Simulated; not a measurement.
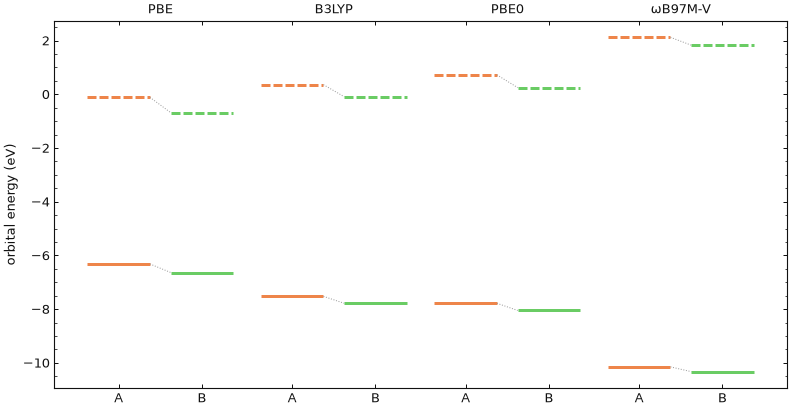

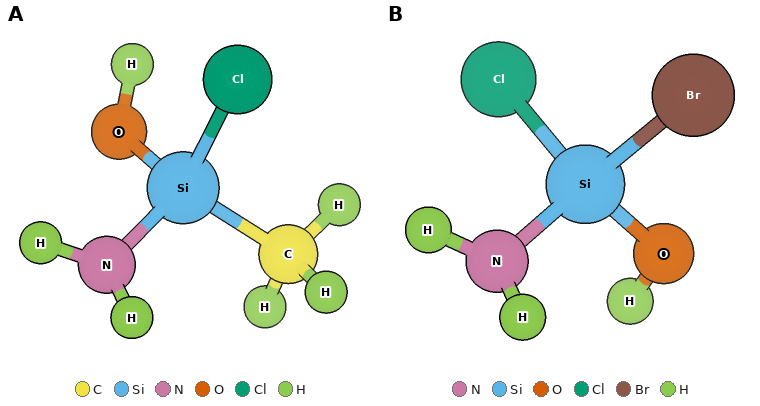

One change: A, CH₆ClNOSi (SMILES C[Si@](N)(O)Cl), becomes B, SiNH₃OBrCl (SMILES N[Si@@](O)(Cl)Br). CH₃ on Si is replaced by Br. HOMO (solid) and LUMO (dashed) computed in def2-TZVPP at PBE0-D4/def2-TZVP geometries, both minima by their frequencies, gas phase. Empty levels above zero depend strongly on the basis.

> What does the change do to HOMO and LUMO?

PBE: the HOMO falls by 0.32 eV, the LUMO falls by 0.57 eV, and the separation goes from 6.21 to 5.95 eV. B3LYP: the HOMO falls by 0.26 eV, the LUMO falls by 0.45 eV, and the separation goes from 7.88 to 7.69 eV. PBE0: the HOMO falls by 0.27 eV, the LUMO falls by 0.48 eV, and the separation goes from 8.51 to 8.30 eV. ωB97M-V: the HOMO falls by 0.18 eV, the LUMO falls by 0.29 eV, and the separation goes from 12.27 to 12.16 eV.

> Do the functionals agree on the effect?

They agree on the direction for both levels; the HOMO shift lies between −0.32 and −0.18 eV and the LUMO shift between −0.57 and −0.29 eV, while the separations themselves differ by up to 6.2 eV between functionals.
